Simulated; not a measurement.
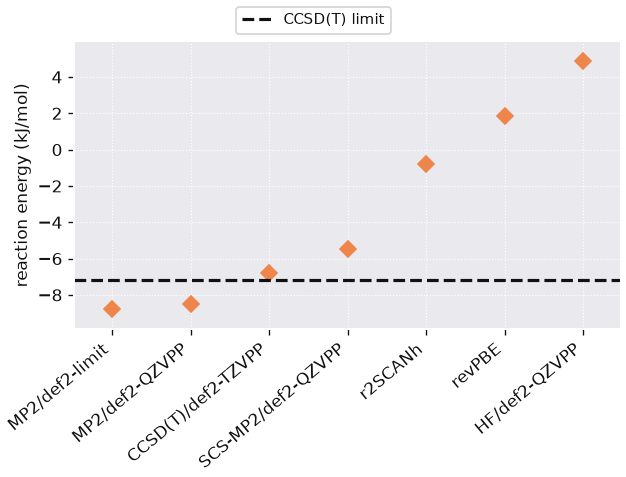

Electronic reaction energy of BHF₂ (FBF) + GeNH₅O ([NH2][GeH2][OH]) → BGeNH₅OF ([NH2][GeH2][O]BF) + HF (F) (SMILES in brackets) at several levels (functionals in def2-TZVPP unless a basis is named), isolated molecules at PBE0-D4 triple-zeta geometries, minima by their frequencies, no zero-point or thermal terms. The line is frozen-core CCSD(T) at the basis limit (MP2 extrapolated from triple and quadruple zeta, plus CCSD(T) less MP2 in a smaller set). The distance of MP2/def2-QZVPP, CCSD(T)/def2-TZVPP and SCS-MP2/def2-QZVPP to the limit includes basis error.

Question: Which level comes closest to the line (CCSD(T) limit), and which misses most?

Answer: Closest CCSD(T)/def2-TZVPP (−6.8 kJ/mol), against −7.2 kJ/mol; farthest HF/def2-QZVPP (4.9 kJ/mol).

Question: What do zero-point energy and temperature add?

Answer: Zero-point change −2.8 kJ/mol; at 298.15 K and 1 bar the CCSD(T) limit plus thermal terms gives an enthalpy of reaction of −7.2 and a free energy of −2.7 kJ/mol (harmonic PBE0-D4 modes, ideal gas).

Note: no scalar relativity up to krypton; outer-core shells are correlated without core-valence functions, which makes the correlated values less sure; one conformer of each flexible molecule.
